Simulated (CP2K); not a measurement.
# C4H5F3O2 (SMILES CCOC(=O)C(F)(F)F) at GFN1-xTB

Aim: the vertical ionisation energy of C4H5F3O2 at GFN1-xTB, from 2 runs. 

The calculation is run with CP2K 2026.2.

4 further runs of the same task are left out: 1 that didn't finish, 3 set aside as unsound or not needed.

## Step 1: The structure to begin with

The species is C4H5F3O2 (14 atoms), meant as a singlet with charge 0. As SMILES, `CCOC(=O)C(F)(F)F`. Geometry: relaxed at GFN2-xTB. This is one conformer, not always the lowest.

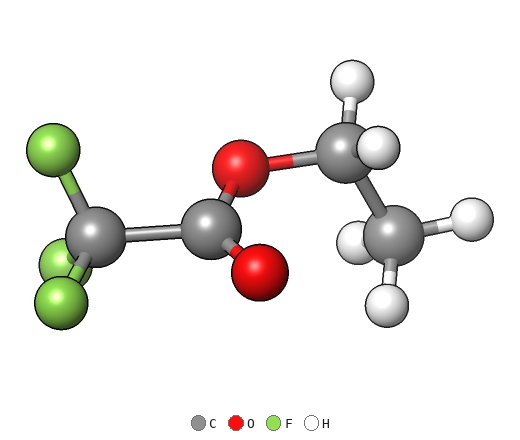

Viewed from a chosen angle; carbon grey, oxygen red, fluorine green, hydrogen white.

## Step 2: Energy and gradient at GFN1-xTB

Input file job.inp:

```
&GLOBAL
  PROJECT_NAME job
  RUN_TYPE ENERGY_FORCE
  PRINT_LEVEL MEDIUM
&END GLOBAL

&FORCE_EVAL
  METHOD QS
  &DFT
    CHARGE 0
    MULTIPLICITY 1
    &QS
      METHOD XTB
      EPS_DEFAULT 1.0E-10
      &XTB
        GFN_TYPE 1
        CHECK_ATOMIC_CHARGES F
      &END XTB
    &END QS
    &POISSON
      PERIODIC NONE
      POISSON_SOLVER ANALYTIC
    &END POISSON
    &SCF
      SCF_GUESS ATOMIC
      EPS_SCF 1.0E-07
      MAX_SCF 100
      ADDED_MOS 2
      &DIAGONALIZATION
        ALGORITHM STANDARD
      &END DIAGONALIZATION
      &MIXING
        METHOD BROYDEN_MIXING
        ALPHA 0.3
        NBUFFER 8
      &END MIXING
    &END SCF
    &PRINT
      &MOMENTS
        PERIODIC F
        REFERENCE COM
        MAX_MOMENT 1
      &END MOMENTS
      &MO ON
        ENERGIES T
        OCCUPATION_NUMBERS T
        NDIGITS 6
        &EACH
          QS_SCF 0
        &END EACH
        ADD_LAST NUMERIC
      &END MO
      &HIRSHFELD OFF
      &END HIRSHFELD
    &END PRINT
  &END DFT
  &SUBSYS
    &CELL
      ABC [angstrom] 19 18.9 22.1
      PERIODIC NONE
    &END CELL
    &COORD
      C     -0.349660    -0.268920    -2.038280
      C     -0.220280     0.907320    -1.084630
      O     -0.428150     0.490370     0.277510
      C      0.587890    -0.052740     0.903060
      O      1.699710    -0.224800     0.502410
      C      0.130860    -0.458990     2.338420
      F      1.092510    -1.097650     2.998820
      F     -0.936070    -1.265860     2.294470
      F     -0.212600     0.615730     3.057420
      H      0.435860    -0.996240    -1.848280
      H     -1.316260    -0.750120    -1.913560
      H     -0.258910     0.084950    -3.060910
      H     -0.995710     1.653570    -1.262460
      H      0.770830     1.363390    -1.163970
    &END COORD
    &TOPOLOGY
      &CENTER_COORDINATES
      &END CENTER_COORDINATES
    &END TOPOLOGY
  &END SUBSYS
  &PRINT
    &FORCES ON
    &END FORCES
  &END PRINT
&END FORCE_EVAL
```

Run with:

```bash
$ OMP_NUM_THREADS=1 cp2k.psmp job.inp > job.out
```

Log:

```text
CP2K| version string:                                       CP2K version 2026.2
[...]
 GLOBAL| Method name                                                        CP2K
[...]
 GLOBAL| Run type                                                   ENERGY_FORCE
[...]
                             - Atoms:                                         14
[...]
                             - Spherical basis functions:                     46
[...]
 Number of electrons:                                                         54
[...]
     1 NoMix/Diag. 0.30E+00    0.0     1.44202201       -35.3768765627 -3.54E+01
[...]
    64 Broy./Diag. 0.30E+00    0.0     0.00000004       -35.9958683739 -7.67E-08
  *** SCF run converged in    64 steps ***
[...]
 TB_DIPOLE| Moment [Debye]         -1.32269055       1.29712209      -3.62456815
 TB_DIPOLE| Derivative [a.u.]       0.00000000       0.00000000       0.00000000
[...]
 ENERGY| Total FORCE_EVAL ( QS ) energy [hartree]            -35.995868500214286
 FORCES| Atomic forces [hartree/bohr]
 FORCES|   Atom     x               y               z               |f|
 FORCES|      1  3.80769959E-05 -3.48402333E-04  1.42094076E-03   1.46352543E-03
 FORCES|      2 -6.43287082E-04  1.36206525E-03 -1.28692825E-03   1.98121789E-03
 FORCES|      3  2.50342044E-03 -2.14163986E-03 -1.37047821E-03   3.56818521E-03
 FORCES|      4  5.44980992E-04 -1.16805631E-03  3.61882411E-03   3.84151633E-03
 FORCES|      5 -2.89566093E-03  1.03579944E-03 -1.98282923E-03   3.65914532E-03
 FORCES|      6 -2.57812566E-03 -3.32884373E-03  1.01896079E-02   1.10252456E-02
 FORCES|      7 -1.46766809E-05  1.15405035E-03 -2.51974296E-03   2.77148917E-03
 FORCES|      8  1.96113187E-03  1.41952257E-03 -2.25990183E-03   3.31183316E-03
 FORCES|      9  1.13984040E-03 -2.40068055E-04 -2.87580483E-03   3.10276042E-03
 FORCES|     10  8.47627338E-04 -8.30893175E-04  7.13527312E-04   1.38491039E-03
 FORCES|     11 -1.31791277E-03 -8.03424951E-04  2.83924442E-04   1.56939441E-03
 FORCES|     12  6.98822074E-05  1.13217095E-03 -1.72168561E-03   2.06177010E-03
 FORCES|     13 -7.07053475E-04  1.58416630E-03 -2.01295129E-03   2.65734461E-03
[...]
```

Run time: 0.32 s. Hardware: 1 thread of Arm Neoverse V2, shared host.

## Step 3: The doublet cation

Input file gas.inp:

```
&GLOBAL
 PROJECT_NAME gas
 RUN_TYPE ENERGY_FORCE
 PRINT_LEVEL MEDIUM
&END GLOBAL

&FORCE_EVAL
 METHOD QS
 &DFT
  CHARGE 1
  MULTIPLICITY 2
  UKS T
  &QS
   METHOD XTB
   EPS_DEFAULT 1.0E-10
   &XTB
    GFN_TYPE 1
    CHECK_ATOMIC_CHARGES F
   &END XTB
  &END QS
  &POISSON
   PERIODIC NONE
   POISSON_SOLVER ANALYTIC
  &END POISSON
  &SCF
   SCF_GUESS ATOMIC
   EPS_SCF 1.0E-07
   MAX_SCF 30
   &OT
    MINIMIZER DIIS
    PRECONDITIONER FULL_SINGLE_INVERSE
   &END OT
   &OUTER_SCF
    EPS_SCF 1.0E-07
    MAX_SCF 10
   &END OUTER_SCF
  &END SCF
  &PRINT
   &MOMENTS
    PERIODIC F
    REFERENCE COM
    MAX_MOMENT 1
   &END MOMENTS
   &MO_CUBES
    NLUMO 3
    NHOMO -1
    WRITE_CUBE F
   &END MO_CUBES
   &HIRSHFELD OFF
   &END HIRSHFELD
  &END PRINT
 &END DFT
 &SUBSYS
  &CELL
   ABC 19 18.9 22.1
   PERIODIC NONE
  &END CELL
  &COORD
   C     -0.349660    -0.268920    -2.038280
   C     -0.220280     0.907320    -1.084630
   O     -0.428150     0.490370     0.277510
   C      0.587890    -0.052740     0.903060
   O      1.699710    -0.224800     0.502410
   C      0.130860    -0.458990     2.338420
   F      1.092510    -1.097650     2.998820
   F     -0.936070    -1.265860     2.294470
   F     -0.212600     0.615730     3.057420
   H      0.435860    -0.996240    -1.848280
   H     -1.316260    -0.750120    -1.913560
   H     -0.258910     0.084950    -3.060910
   H     -0.995710     1.653570    -1.262460
   H      0.770830     1.363390    -1.163970
  &END COORD
  &TOPOLOGY
   &CENTER_COORDINATES
   &END CENTER_COORDINATES
  &END TOPOLOGY
 &END SUBSYS
 &PRINT
  &FORCES ON
  &END FORCES
 &END PRINT
&END FORCE_EVAL
```

Run with:

```bash
$ OMP_NUM_THREADS=1 cp2k.psmp -i gas.inp > gas.out 2>&1
```

Log:

```text
CP2K| version string:                                       CP2K version 2026.2
[...]
 GLOBAL| Method name                                                        CP2K
[...]
 GLOBAL| Run type                                                   ENERGY_FORCE
[...]
                             - Atoms:                                         14
[...]
                             - Spherical basis functions:                     46
[...]
 Number of electrons:                                                         27
[...]
     1 OT DIIS     0.80E-01    0.0     0.10170406       -34.4053851840 -3.44E+01
[...]
    16 OT DIIS     0.80E-01    0.0     0.00000008       -35.3850930242 -1.48E-11
  *** SCF run converged in    16 steps ***
[...]
 TB_DIPOLE| Moment [Debye]         -1.47881863       2.01164835      -8.61602144
 TB_DIPOLE| Derivative [a.u.]       0.00000000       0.00000000       0.00000000
[...]
 ENERGY| Total FORCE_EVAL ( QS ) energy [hartree]            -35.385093024220325
 FORCES| Atomic forces [hartree/bohr]
 FORCES|   Atom     x               y               z               |f|
 FORCES|      1 -9.25341918E-03  2.30077442E-02  4.90490873E-03   2.52792442E-02
 FORCES|      2  8.96576799E-03 -2.25009126E-02 -2.89282543E-03   2.43935341E-02
 FORCES|      3  4.17617315E-03 -3.11847038E-03  3.77404243E-03   6.43495734E-03
 FORCES|      4  1.76842927E-02  9.80113838E-03 -3.13146363E-02   3.72746961E-02
 FORCES|      5 -2.18823835E-02 -1.91003677E-03  1.12915781E-02   2.46979085E-02
 FORCES|      6 -1.59893674E-02 -1.69153330E-02  6.04732370E-02   6.47981539E-02
 FORCES|      7 -6.76668445E-03  8.83156628E-03 -1.57491125E-02   1.92826120E-02
 FORCES|      8  1.38081600E-02  1.07199980E-02 -1.05627822E-02   2.04243973E-02
 FORCES|      9  6.83329516E-03 -7.52527652E-03 -1.79990350E-02   2.06709693E-02
 FORCES|     10  4.70952718E-03 -6.26820306E-03  1.15107593E-03   7.92432910E-03
 FORCES|     11 -1.11896962E-03 -6.63677149E-03  2.77149967E-03   7.27873885E-03
 FORCES|     12  4.09456455E-03  1.16172958E-04 -3.35628747E-03   5.29562278E-03
 FORCES|     13 -5.05783840E-03  5.25650483E-03  3.52797168E-04   7.30322108E-03
[...]
```

Run time: 0.81 s. Hardware: 1 thread of Arm Neoverse V2, shared host.

## Step 4: Results

Level: GFN1-xTB.

```
                                                   quantity          value
                             singlet C4H5F3O2: total energy   -35.99587 Eh
singlet C4H5F3O2: dipole moment (from atomic charges alone)         4.07 D
                              singlet C4H5F3O2: HOMO energy      -13.58 eV
                              singlet C4H5F3O2: LUMO energy       -8.35 eV
                            singlet C4H5F3O2: HOMO–LUMO gap        5.23 eV
                        singlet C4H5F3O2: dispersion energy  -12.05 kJ/mol
                 singlet C4H5F3O2: largest force on an atom     0.567 eV/Å
                               doublet cation: total energy   -35.38509 Eh
         doublet cation: HOMO energy (highest over α and β)      -19.51 eV
                          doublet cation: dispersion energy  -12.05 kJ/mol
                   doublet cation: largest force on an atom     3.332 eV/Å
         vertical ionisation energy (to the doublet cation)      16.620 eV
```

Removing an electron at fixed nuclei costs 16.62 eV (383 kcal/mol). The largest force (singlet C4H5F3O2) is 0.57 eV/Å: the shape isn't a stationary point for this species at this level. No empirical shift is applied, and without it xTB methods put this difference several eV too high. The dipole (singlet C4H5F3O2) comes from point charges on the atoms alone, without atomic dipoles, so it is partial.
